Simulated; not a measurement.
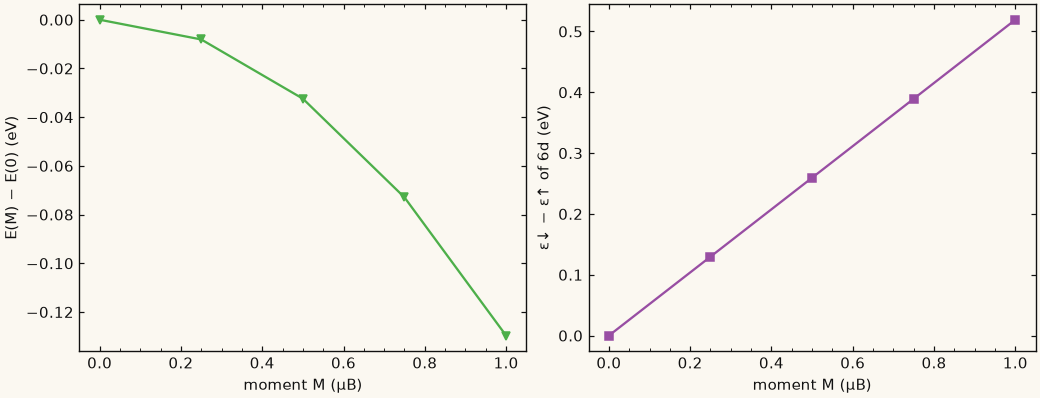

For Ds in [Rn] 5f14 6d9 7s1, the spin moment of the 6d shell is fixed at a series of values. The calculation used the in-house radial solver at this level: scalar-relativistic Kohn-Sham, PBE, spin-polarised, spherical densities, finite nucleus. The plot shows the energy and the exchange splitting.

Describe both curves.

Answer. The energy falls with the moment, to −0.130 eV at M = 1 μB, the largest moment run; with one electron or hole in the shell the exact energy would hardly depend on M, so most of the fall is the functional's fractional-spin error. A fit E = −I M²/4 gives an exchange integral I of about 0.52 eV, and the exchange splitting grows nearly in proportion to M, to 0.519 eV (0.52 eV per μB).

Run times: 5 timed runs behind this took 0.48 s of wall time each, on one thread (processor not recorded).
